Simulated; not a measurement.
# Geometry relaxation of C₃H₆S₂ (charge +1)

- system: C₃H₆S₂ (1,3-dithiolane), charge +1, multiplicity 2
- method: HF/STO-3G, UHF

The geometry was optimised with HF/STO-3G. Figures and captions count atoms from 1; the log counts them from 0 in places.

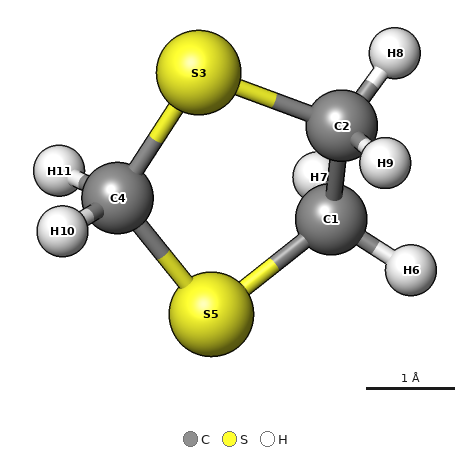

**Figure 1.** The input geometry (ball-and-stick view, seen at a tilt; atoms are numbered from 1 in the order of the input). Bond lengths as drawn: C–C 1.54 Å, C–H 1.09 Å and C–S 1.80 to 1.81 Å.

The input
```yaml
crystal:
  periodic: [false, false, false]
  atoms:
    - symbol: C
      position_ang: [-0.890581, 0.695398, 0.335229]
    - symbol: C
      position_ang: [-0.049343, -0.270483, 1.198903]
    - symbol: S
      position_ang: [0.873472, -1.401786, 0.134267]
    - symbol: C
      position_ang: [0.846070, -0.367128, -1.354050]
    - symbol: S
      position_ang: [0.110443, 1.253224, -1.053545]
    - symbol: H
      position_ang: [-1.199273, 1.557186, 0.921896]
    - symbol: H
      position_ang: [-1.792645, 0.189875, -0.007350]
    - symbol: H
      position_ang: [-0.694552, -0.846154, 1.858976]
    - symbol: H
      position_ang: [0.629267, 0.304301, 1.827739]
    - symbol: H
      position_ang: [1.860965, -0.222124, -1.719814]
    - symbol: H
      position_ang: [0.306209, -0.892298, -2.142252]
basis:
  gaussian: {orbitals: STO-3G}
relax: {}
total_charge: 1
magnetization: {spin_polarized: true, initial_magnetization: 1}
hamiltonian: {xc: hf}
```

Run on 1 thread of Arm Neoverse V2, 24 GiB of memory available, shared host.

Run as:
```bash
dft run job.yaml --threads 1 --pin off --max-ram 3480MiB --events-out events.jsonl --progress --plain --runs-dir runs
```

What the program printed
```
The last accepted step is kept in runs//last_step.txt (removed where the run ends without a failure and the disk answers)
Functional definition: HF
  name "HF"
  exchange = exact_x
  correlation = 0
548 factors; integrals over basis functions are off by at most 1.7e-5 eV
mean field evaluation 1: about -24539.7794 eV, gradient 1.1e1 eV
mean field evaluation 2: about -24539.9655 eV, gradient 1.1e1 eV
mean field evaluation 4: about -24541.1188 eV, gradient 1.9e0 eV
mean field evaluation 8: about -24540.9964 eV, gradient 3.7e-1 eV
mean field evaluation 16: about -24541.8611 eV, gradient 3.2e-5 eV
mean field evaluation 32: about -24540.7952 eV, gradient 2.5e-1 eV
mean field -24541.86106865 eV, -901.8967592022 hartree, gradient 3.2e-5 eV, S^2 0.759523; 1 other end points of the search recorded, 0 dependent functions left out
the calculation of the forces begins
reference -24541.86106865 eV, -901.8967592022 hartree; 28, 27 occupied and 11, 12 virtual orbitals, 548 factors
relax step   1: F+E_penalty+E_count = -24541.86106865 eV  Δ(F+E_penalty+E_count) = +0.000e0 eV  max|allowed force component| = 1.155e0 eV/Å  Δτ_max = 0.0000 Å  (90 SCF iters, accepted)
these checks for a lower state are left out or cut short: starts, cluster_reference, orbital_swaps, neighbouring_geometries, increment
548 factors; integrals over basis functions are off by at most 1.3e-5 eV
mean field -24541.96378729 eV, -901.9005340425 hartree, gradient 8.3e-5 eV, S^2 0.760478; 1 other end points of the search recorded, 0 dependent functions left out
the calculation of the forces begins
reference -24541.96378729 eV, -901.9005340425 hartree; 28, 27 occupied and 11, 12 virtual orbitals, 548 factors
relax step   2: F+E_penalty+E_count = -24541.96378729 eV  Δ(F+E_penalty+E_count) = -1.027e-1 eV  max|allowed force component| = 6.021e-1 eV/Å  Δτ_max = 0.0968 Å  (67 SCF iters, accepted)
these checks for a lower state are left out or cut short: starts, cluster_reference, orbital_swaps, neighbouring_geometries, increment
548 factors; integrals over basis functions are off by at most 1.3e-5 eV
mean field -24541.98462261 eV, -901.9012997262 hartree, gradient 2.2e-5 eV, S^2 0.761396; 1 other end points of the search recorded, 0 dependent functions left out
the calculation of the forces begins
reference -24541.98462261 eV, -901.9012997262 hartree; 28, 27 occupied and 11, 12 virtual orbitals, 548 factors
relax step   3: F+E_penalty+E_count = -24541.98462261 eV  Δ(F+E_penalty+E_count) = -2.084e-2 eV  max|allowed force component| = 1.833e-1 eV/Å  Δτ_max = 0.0491 Å  (67 SCF iters, accepted)
these checks for a lower state are left out or cut short: starts, cluster_reference, orbital_swaps, neighbouring_geometries, increment
548 factors; integrals over basis functions are off by at most 1.3e-5 eV
mean field evaluation 64: about -24541.9907 eV, gradient 1.1e-1 eV
mean field -24541.99084623 eV, -901.9015284400 hartree, gradient 2.5e-5 eV, S^2 0.761770; 1 other end points of the search recorded, 0 dependent functions left out
the calculation of the forces begins
reference -24541.99084623 eV, -901.9015284400 hartree; 28, 27 occupied and 11, 12 virtual orbitals, 548 factors
relax step   4: F+E_penalty+E_count = -24541.99084623 eV  Δ(F+E_penalty+E_count) = -6.224e-3 eV  max|allowed force component| = 1.186e-1 eV/Å  Δτ_max = 0.0527 Å  (67 SCF iters, accepted)
these checks for a lower state are left out or cut short: starts, cluster_reference, orbital_swaps, neighbouring_geometries, increment
548 factors; integrals over basis functions are off by at most 1.4e-5 eV
mean field -24541.99174862 eV, -901.9015616024 hartree, gradient 2.5e-5 eV, S^2 0.761510; 1 other end points of the search recorded, 0 dependent functions left out
the calculation of the forces begins
reference -24541.99174862 eV, -901.9015616024 hartree; 28, 27 occupied and 11, 12 virtual orbitals, 548 factors
relax step   5: F+E_penalty+E_count = -24541.99174862 eV  Δ(F+E_penalty+E_count) = -9.024e-4 eV  max|allowed force component| = 1.406e-1 eV/Å  Δτ_max = 0.0565 Å  (73 SCF iters, accepted)
these checks for a lower state are left out or cut short: starts, cluster_reference, orbital_swaps, neighbouring_geometries, increment
548 factors; integrals over basis functions are off by at most 1.4e-5 eV
mean field evaluation 96: about -24541.3235 eV, gradient 4.5e-1 eV
mean field -24541.98996941 eV, -901.9014962177 hartree, gradient 1.5e-5 eV, S^2 0.761452; 1 other end points of the search recorded, 0 dependent functions left out
the calculation of the forces begins
reference -24541.98996941 eV, -901.9014962177 hartree; 28, 27 occupied and 11, 12 virtual orbitals, 548 factors
relax step   6: F+E_penalty+E_count = -24541.98996941 eV  Δ(F+E_penalty+E_count) = +1.779e-3 eV  max|allowed force component| = 9.171e-2 eV/Å  Δτ_max = 0.0186 Å  (59 SCF iters, rejected (line search))
these checks for a lower state are left out or cut short: starts, cluster_reference, orbital_swaps, neighbouring_geometries, increment
548 factors; integrals over basis functions are off by at most 1.4e-5 eV
mean field -24541.99304218 eV, -901.9016091397 hartree, gradient 2.1e-5 eV, S^2 0.761583; 1 other end points of the search recorded, 0 dependent functions left out
the calculation of the forces begins
reference -24541.99304218 eV, -901.9016091397 hartree; 28, 27 occupied and 11, 12 virtual orbitals, 548 factors
relax step   7: F+E_penalty+E_count = -24541.99304218 eV  Δ(F+E_penalty+E_count) = -1.294e-3 eV  max|allowed force component| = 1.826e-2 eV/Å  Δτ_max = 0.0089 Å  (60 SCF iters, accepted)
these checks for a lower state are left out or cut short: starts, cluster_reference, orbital_swaps, neighbouring_geometries, increment
548 factors; integrals over basis functions are off by at most 1.4e-5 eV
mean field -24541.99310316 eV, -901.9016113807 hartree, gradient 2.1e-5 eV, S^2 0.761544; 1 other end points of the search recorded, 0 dependent functions left out
the calculation of the forces begins
reference -24541.99310316 eV, -901.9016113807 hartree; 28, 27 occupied and 11, 12 virtual orbitals, 548 factors
relax step   8: F+E_penalty+E_count = -24541.99310316 eV  Δ(F+E_penalty+E_count) = -6.098e-5 eV  max|allowed force component| = 3.542e-2 eV/Å  Δτ_max = 0.0092 Å  (57 SCF iters, accepted)
these checks for a lower state are left out or cut short: starts, cluster_reference, orbital_swaps, neighbouring_geometries, increment
548 factors; integrals over basis functions are off by at most 1.4e-5 eV
mean field evaluation 128: about -24541.9931 eV, gradient 9.7e-5 eV
mean field -24541.99313767 eV, -901.9016126490 hartree, gradient 2.5e-5 eV, S^2 0.761569; 1 other end points of the search recorded, 0 dependent functions left out
the calculation of the forces begins
reference -24541.99313767 eV, -901.9016126490 hartree; 28, 27 occupied and 11, 12 virtual orbitals, 548 factors
relax step   9: F+E_penalty+E_count = -24541.99313767 eV  Δ(F+E_penalty+E_count) = -3.451e-5 eV  max|allowed force component| = 2.709e-2 eV/Å  Δτ_max = 0.0016 Å  (62 SCF iters, accepted)
these checks for a lower state are left out or cut short: starts, cluster_reference, orbital_swaps, neighbouring_geometries, increment
548 factors; integrals over basis functions are off by at most 1.4e-5 eV
mean field -24541.99315324 eV, -901.9016132212 hartree, gradient 2.5e-5 eV, S^2 0.761539; 1 other end points of the search recorded, 0 dependent functions left out
the calculation of the forces begins
reference -24541.99315324 eV, -901.9016132212 hartree; 28, 27 occupied and 11, 12 virtual orbitals, 548 factors
relax step  10: F+E_penalty+E_count = -24541.99315324 eV  Δ(F+E_penalty+E_count) = -1.557e-5 eV  max|allowed force component| = 6.054e-3 eV/Å  Δτ_max = 0.0012 Å  (63 SCF iters, accepted)
548 factors; integrals over basis functions are off by at most 1.4e-5 eV
mean field evaluation 160: about -24541.4995 eV, gradient 1.1e-4 eV
```

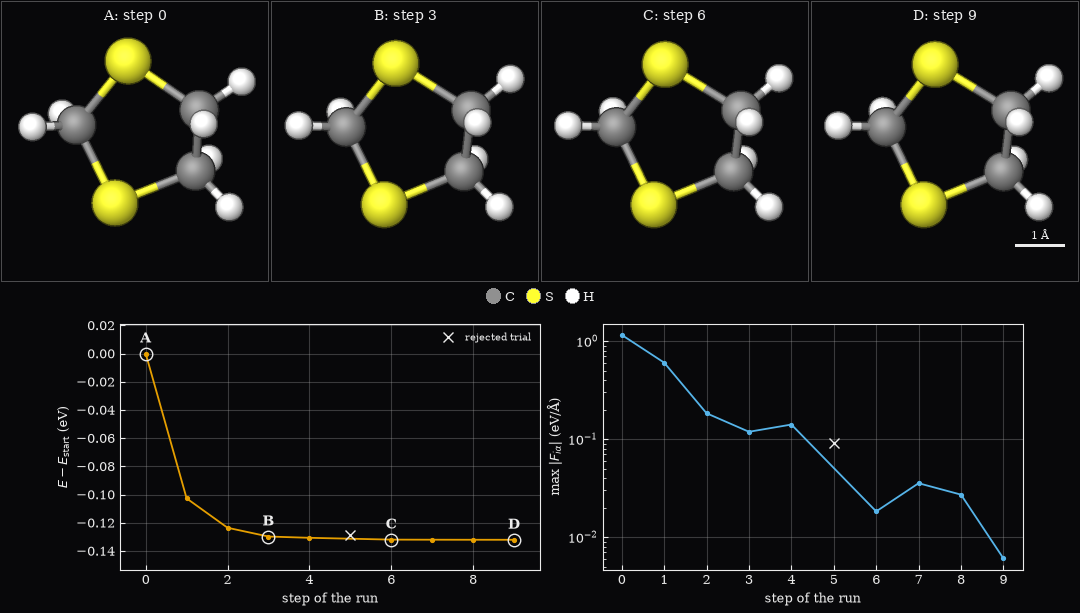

**Figure 2.** Frames of the relaxation (ball-and-stick view, seen at a tilt) above the curves, on which the letters mark them (the first geometry is step 0 here and step 1 in the log).

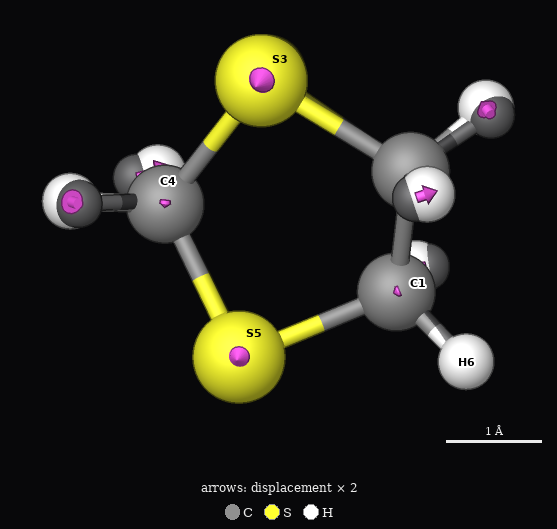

**Figure 3.** Start (faint) and end (solid) with the displacements as pink arrows, magnified 2 times (ball-and-stick view, seen at a tilt). The two geometries are laid on each other by the best rigid fit. The largest moves after the best rigid fit, 0.23 Å, are those of S3 and H11. By element the largest moves are H 0.23 Å, S 0.22 Å, C 0.05 Å. Among the contacts that change: S3–C4 1.813 → 1.846 Å, C2–S3 1.807 → 1.839 Å, C1–C2 1.545 → 1.551 Å. Among the angles that change: S3–C2–H9 110.6° → 105.8°, S3–C4–H11 109.0° → 104.6°, S5–C4–H10 108.4° → 112.2°. After 9 geometry steps the energy has fallen by 0.132 eV. Largest force component: 1.2 eV/Å at the start, 0.0061 eV/Å at the end. The line search rejected the trial step at point 5 (counted from 0) and went back. (Atoms are counted from 1 in the order of the input.)

```
mean field -24541.99315324 eV, -901.9016132212 hartree, gradient 2.5e-5 eV, S^2 0.761539; 2 other end points of the search recorded, 0 dependent functions left out
the calculation of the forces begins
reference -24541.99315324 eV, -901.9016132212 hartree; 28, 27 occupied and 11, 12 virtual orbitals, 548 factors
Total energy: -24541.99315324 eV, -901.9016132212 hartree
Atom 0 at    -0.869098     0.707549     0.302973 Å, force     0.004540    -0.002330    -0.005224 eV/Å
Atom 1 at    -0.077121    -0.258428     1.221741 Å, force    -0.004646     0.001768     0.005975 eV/Å
Atom 2 at     1.054130    -1.280955     0.194004 Å, force     0.001072    -0.001040     0.001096 eV/Å
Atom 3 at     0.836238    -0.326730    -1.371709 Å, force    -0.003208     0.006054    -0.005598 eV/Å
Atom 4 at     0.208799     1.319362    -1.007833 Å, force    -0.001326    -0.001049     0.000283 eV/Å
Atom 5 at    -1.216948     1.547043     0.901693 Å, force     0.000734    -0.001503    -0.001119 eV/Å
Atom 6 at    -1.742943     0.195107    -0.098033 Å, force    -0.000725     0.001342    -0.001050 eV/Å
Atom 7 at    -0.718364    -0.944081     1.777749 Å, force     0.001725    -0.000233     0.001246 eV/Å
Atom 8 at     0.563595     0.275394     1.926860 Å, force     0.001379    -0.001602     0.001804 eV/Å
Atom 9 at     1.803901    -0.296592    -1.873579 Å, force     0.000398    -0.001369     0.001773 eV/Å
Atom 10 at     0.157843    -0.937658    -1.973868 Å, force     0.000057    -0.000037     0.000813 eV/Å
Dipole moment:     0.129741    -0.618105     0.301025 e Å
```

Trajectory as extended XYZ (Å, eV, eV/Å), 10 frames, from step=1 to step=10
```
11
Properties=species:S:1:pos:R:3:forces:R:3 step=1 energy=-24541.86107
C    -0.8906    0.6954    0.3352   -0.0912  -0.2183  -0.6246
C    -0.0493   -0.2705    1.1989   -1.1549   0.8829   0.9037
S     0.8735   -1.4018    0.1343    0.4943  -0.5737   0.1039
C     0.8461   -0.3671   -1.3540   -0.2307   1.0326  -1.0073
S     0.1104    1.2532   -1.0535    0.0778   0.3789   0.0872
H    -1.1993    1.5572    0.9219    0.1179  -0.0452   0.1577
H    -1.7926    0.1899   -0.0073   -0.0468  -0.0186   0.0463
H    -0.6946   -0.8462    1.8590    0.1028  -0.3368   0.0281
H     0.6293    0.3043    1.8277    0.5241  -0.2632  -0.0876
H     1.8610   -0.2221   -1.7198    0.2496  -0.3188   0.1733
H     0.3062   -0.8923   -2.1423   -0.0431  -0.5199   0.2194
11
Properties=species:S:1:pos:R:3:forces:R:3 step=2 energy=-24541.96379
C    -0.8908    0.6979    0.3081   -0.0581   0.2418   0.2537
C    -0.0781   -0.2556    1.2214   -0.1437   0.1586   0.0026
S     0.9249   -1.3356    0.1495    0.3674  -0.6021   0.1693
C     0.8377   -0.3283   -1.3726   -0.0030   0.1673  -0.5236
S     0.1486    1.3114   -1.0366    0.0323  -0.3491   0.1096
H    -1.2092    1.5407    0.9185   -0.0708   0.0448  -0.0689
H    -1.7853    0.1930   -0.0572    0.0568  -0.0309  -0.0038
H    -0.6964   -0.8951    1.8562   -0.0047   0.0634  -0.1043
H     0.6394    0.2756    1.8529   -0.0892   0.0593  -0.0229
H     1.8584   -0.2674   -1.7639   -0.1686   0.0241   0.0091
H     0.2508   -0.9366   -2.0763    0.0816   0.2228   0.1793
11
Properties=species:S:1:pos:R:3:forces:R:3 step=3 energy=-24541.98462
C    -0.8899    0.7050    0.3114    0.0736  -0.0822  -0.0005
C    -0.0787   -0.2546    1.2184    0.0114  -0.0464   0.1109
S     0.9718   -1.3336    0.1636   -0.0064   0.0029   0.0924
C     0.8407   -0.3285   -1.3740   -0.0214  -0.0163  -0.1833
S     0.1740    1.3110   -1.0144    0.0529  -0.0885  -0.0489
H    -1.2253    1.5467    0.9150    0.0088   0.0013  -0.0261
H    -1.7720    0.1910   -0.0706    0.0192   0.0163  -0.0052
H    -0.7036   -0.9059    1.8333    0.0133   0.0330  -0.0544
H     0.6188    0.2811    1.8686   -0.0679  -0.0001  -0.0221
H     1.8451   -0.2789   -1.8046   -0.1354   0.0451   0.0240
H     0.2191   -0.9333   -2.0467    0.0520   0.1348   0.1132
11
Properties=species:S:1:pos:R:3:forces:R:3 step=4 energy=-24541.99085
C    -0.8763    0.7026    0.3063   -0.0239   0.0094  -0.0177
C    -0.0783   -0.2562    1.2248    0.0914  -0.0365   0.0004
S     1.0120   -1.3136    0.1810   -0.0661   0.1186  -0.0054
C     0.8368   -0.3266   -1.3734    0.0474  -0.0424  -0.0500
S     0.2012    1.3171   -1.0039    0.0003  -0.0416   0.0042
H    -1.2274    1.5428    0.9030    0.0099  -0.0197  -0.0038
H    -1.7489    0.1850   -0.0923    0.0149   0.0197  -0.0017
H    -0.7132   -0.9210    1.8135    0.0163   0.0075  -0.0268
H     0.5926    0.2840    1.8985   -0.0391  -0.0400  -0.0199
H     1.8217   -0.2872   -1.8453   -0.0792  -0.0096   0.0452
H     0.1799   -0.9268   -2.0121    0.0281   0.0345   0.0756
11
Properties=species:S:1:pos:R:3:forces:R:3 step=5 energy=-24541.99175
C    -0.8690    0.7056    0.3035    0.0150  -0.0004  -0.0177
C    -0.0776   -0.2568    1.2246   -0.0024  -0.0211  -0.0206
S     1.0530   -1.2765    0.1927    0.0445  -0.1208   0.0516
C     0.8356   -0.3265   -1.3751   -0.0338  -0.0055   0.0886
S     0.2201    1.3185   -0.9964   -0.0405   0.1406  -0.0900
H    -1.2247    1.5426    0.9007    0.0066   0.0182  -0.0056
H    -1.7377    0.1911   -0.1056   -0.0027  -0.0065   0.0059
H    -0.7186   -0.9421    1.7819    0.0255  -0.0048  -0.0002
H     0.5651    0.2793    1.9266   -0.0157  -0.0110   0.0035
H     1.8020   -0.3008   -1.8789    0.0108   0.0046  -0.0056
H     0.1519   -0.9345   -1.9739   -0.0073   0.0066  -0.0098
11
Properties=species:S:1:pos:R:3:forces:R:3 step=6 energy=-24541.98997 accepted=F
C    -0.8669    0.7075    0.3014   -0.0346  -0.0383   0.0326
C    -0.0727   -0.2551    1.2226   -0.0719  -0.0159   0.0356
S     1.0505   -1.2814    0.1937    0.0295   0.0032  -0.0094
C     0.8348   -0.3254   -1.3698    0.0001   0.0284  -0.0370
S     0.2118    1.3241   -1.0054    0.0873  -0.0049   0.0040
H    -1.2265    1.5428    0.8994    0.0213  -0.0014  -0.0118
H    -1.7335    0.1874   -0.1046   -0.0224   0.0047  -0.0042
H    -0.7080   -0.9494    1.7753   -0.0424   0.0680   0.0238
H     0.5607    0.2839    1.9306    0.0420  -0.0432  -0.0234
H     1.8053   -0.3154   -1.8679   -0.0463   0.0910  -0.0364
H     0.1446   -0.9190   -1.9753    0.0376  -0.0917   0.0263
11
Properties=species:S:1:pos:R:3:forces:R:3 step=7 energy=-24541.99304
C    -0.8678    0.7064    0.3018   -0.0096   0.0122  -0.0043
C    -0.0768   -0.2583    1.2223    0.0089  -0.0060   0.0048
S     1.0555   -1.2808    0.1949   -0.0129   0.0085  -0.0038
C     0.8349   -0.3255   -1.3706    0.0183  -0.0048  -0.0050
S     0.2150    1.3222   -1.0027   -0.0103  -0.0136  -0.0061
H    -1.2216    1.5438    0.8997    0.0037   0.0025   0.0059
H    -1.7382    0.1923   -0.1048    0.0013  -0.0012   0.0026
H    -0.7179   -0.9433    1.7795    0.0038  -0.0007  -0.0021
H     0.5644    0.2767    1.9261   -0.0047  -0.0020   0.0058
H     1.8006   -0.2991   -1.8763    0.0046  -0.0004   0.0010
H     0.1520   -0.9344   -1.9698   -0.0030   0.0054   0.0013
11
Properties=species:S:1:pos:R:3:forces:R:3 step=8 energy=-24541.99310
C    -0.8691    0.7074    0.3034    0.0133   0.0166  -0.0354
C    -0.0776   -0.2579    1.2220    0.0194  -0.0218  -0.0124
S     1.0547   -1.2802    0.1945    0.0018  -0.0021  -0.0006
C     0.8362   -0.3274   -1.3718   -0.0093   0.0268  -0.0030
S     0.2085    1.3190   -1.0085   -0.0078  -0.0129   0.0120
H    -1.2155    1.5475    0.9015   -0.0118   0.0057   0.0057
H    -1.7429    0.1952   -0.0977   -0.0062   0.0020   0.0025
H    -0.7182   -0.9448    1.7764   -0.0134  -0.0070   0.0169
H     0.5627    0.2752    1.9276    0.0068   0.0076   0.0125
H     1.8037   -0.2960   -1.8736    0.0035  -0.0095  -0.0004
H     0.1575   -0.9380   -1.9739    0.0036  -0.0056   0.0024
11
Properties=species:S:1:pos:R:3:forces:R:3 step=9 energy=-24541.99314
C    -0.8687    0.7075    0.3027   -0.0054  -0.0041   0.0091
C    -0.0770   -0.2584    1.2219   -0.0018   0.0018  -0.0004
S     1.0544   -1.2805    0.1939   -0.0016   0.0058  -0.0037
C     0.8358   -0.3259   -1.3724    0.0084  -0.0271   0.0161
S     0.2086    1.3197   -1.0081   -0.0006   0.0083  -0.0024
H    -1.2168    1.5468    0.9015    0.0005   0.0028  -0.0015
H    -1.7428    0.1952   -0.0980    0.0027   0.0004  -0.0023
H    -0.7184   -0.9442    1.7777   -0.0003  -0.0013  -0.0015
H     0.5632    0.2750    1.9278    0.0017   0.0002  -0.0034
H     1.8040   -0.2972   -1.8734   -0.0016   0.0073  -0.0059
H     0.1577   -0.9380   -1.9736   -0.0020   0.0059  -0.0040
11
Properties=species:S:1:pos:R:3:forces:R:3 step=10 energy=-24541.99315
C    -0.8691    0.7075    0.3030    0.0045  -0.0023  -0.0052
C    -0.0771   -0.2584    1.2217   -0.0046   0.0018   0.0060
S     1.0541   -1.2810    0.1940    0.0011  -0.0010   0.0011
C     0.8362   -0.3267   -1.3717   -0.0032   0.0061  -0.0056
S     0.2088    1.3194   -1.0078   -0.0013  -0.0010   0.0003
H    -1.2169    1.5470    0.9017    0.0007  -0.0015  -0.0011
H    -1.7429    0.1951   -0.0980   -0.0007   0.0013  -0.0010
H    -0.7184   -0.9441    1.7777    0.0017  -0.0002   0.0012
H     0.5636    0.2754    1.9269    0.0014  -0.0016   0.0018
H     1.8039   -0.2966   -1.8736    0.0004  -0.0014   0.0018
H     0.1578   -0.9377   -1.9739    0.0001   0.0000   0.0008
```

Summary

```tsv
quantity	value
outcome	converged
total energy	−901.901613 hartree
basis functions	39
largest force	0.009 eV/Å
⟨S²⟩	0.762
SCF solution under orbital rotations	stable
wall time	13 s
peak memory	0.1 GiB
```
